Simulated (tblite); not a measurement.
**Run report: CH6AsSe (charge +1), dissociation calculation**

CH6AsSe, charge +1, SMILES [AsH3+]C[SeH], computed with IPEA1-xTB, U-SCC (tblite 0.8.0).

The geometry comes from this level: GFN2-xTB.

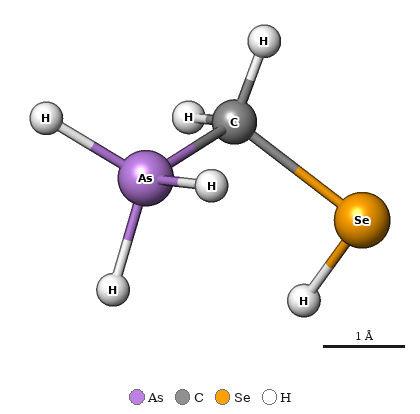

The structure (ball-and-stick view, seen at a tilt). Bond lengths as drawn: As–C 1.96 Å, As–H 1.47 to 1.48 Å, C–H 1.09 to 1.10 Å, C–Se 2.00 Å and H–Se 1.45 Å.

Input (run.py):
```python
# IPEA1-xTB bond snapping energies
import json
import numpy as np
from tblite.interface import Calculator
from tblite.interface import symbols_to_numbers

symbols = list(map(str, np.loadtxt("start.xyz", skiprows=2, usecols=0, dtype=str, ndmin=1)))
numbers = np.array(symbols_to_numbers(symbols))
positions = np.loadtxt("start.xyz", skiprows=2, usecols=(1, 2, 3), ndmin=2) / 0.52917721

def run(atoms, charge, uhf):
    tb = Calculator("IPEA1-xTB", numbers[atoms], positions[atoms], charge=charge, uhf=uhf)
    tb.set("verbosity", 0)
    tb.add("spin-polarization", 1.0)
    return tb.singlepoint()

wfn = run(list(range(len(numbers))), 1, 0)
a, b = [0, 1, 2, 3, 4, 6, 7, 8], [5]  # atoms on either side of the bond
channels = [[1, 1, 0, 1]]  # charge and unpaired electrons of a, then of b
print(f"whole molecule: E = {wfn.get('energy'):.8f} Eh")
print("fragment a:", " ".join(symbols[i] for i in a), "  fragment b:", " ".join(symbols[i] for i in b))
de = []
for qa, na, qb, nb in channels:
    ea, eb = run(a, qa, na).get("energy"), run(b, qb, nb).get("energy")
    de.append(float(ea + eb - wfn.get("energy")))
    print(f"a({qa:+d}, {na}) + b({qb:+d}, {nb}): E(a) = {ea:.6f}, E(b) = {eb:.6f} Eh, snapping energy {de[-1] * 627.5095:.3f} kcal/mol")
out = {k: np.asarray(wfn.get(k)).tolist() for k in ("energy", "gradient", "charges", "dipole", "orbital-energies", "orbital-occupations")}
out.update(symbols=symbols, positions=(positions * 0.529177210903).tolist(), snap=de)
json.dump(out, open("results.json", "w"))
```

File start.xyz:
```
9

As    -0.349550     0.864210    -0.701530
C      0.723640    -0.602150     0.038060
Se     0.288320    -0.728300     1.989660
H     -1.777300     0.602300    -0.476500
H     -0.194280     1.173050    -2.139650
H     -0.072130     2.096620     0.042360
H      1.789160    -0.363220    -0.056210
H      0.521830    -1.548240    -0.473650
H     -0.929700    -1.494270     1.777460
```

Hardware: 1 thread of AMD EPYC (Zen 3), 189 GiB of memory available, shared host.

Command:
```bash
python run.py
```

Log:
```
whole molecule: E = -11.67183658 Eh
fragment a: As C Se H H H H H   fragment b: H
a(+1, 1) + b(+0, 1): E(a) = -11.045503, E(b) = -0.422487 Eh, snapping energy 127.916 kcal/mol
```

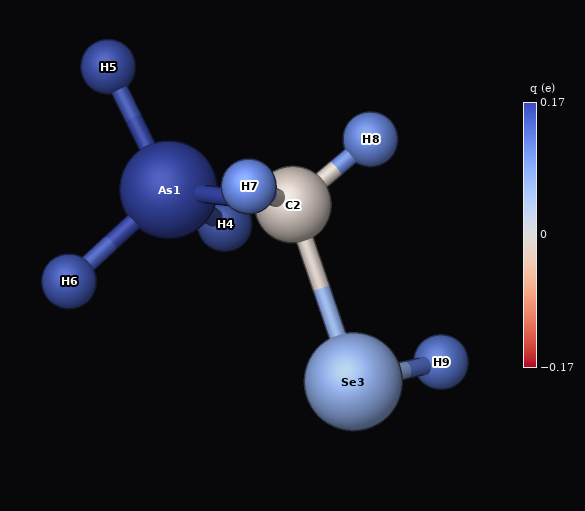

Mulliken charges, as the colour of each atom (ball-and-stick view, seen at a tilt; atoms are numbered from 1 in the order of the input). By element: As +0.17, C −0.01, Se +0.07 and H +0.11 to +0.15 e.

Summary:

| quantity | value |
| --- | --- |
| outcome | converged |
| total energy | −11.671837 hartree |
| basis functions | 35 |
| largest force | 1.668 eV/Å |
| HOMO | −15.04 eV |
| LUMO | −10.91 eV |
| wall time | 0.53 s |
| peak memory | 0.068 GiB |
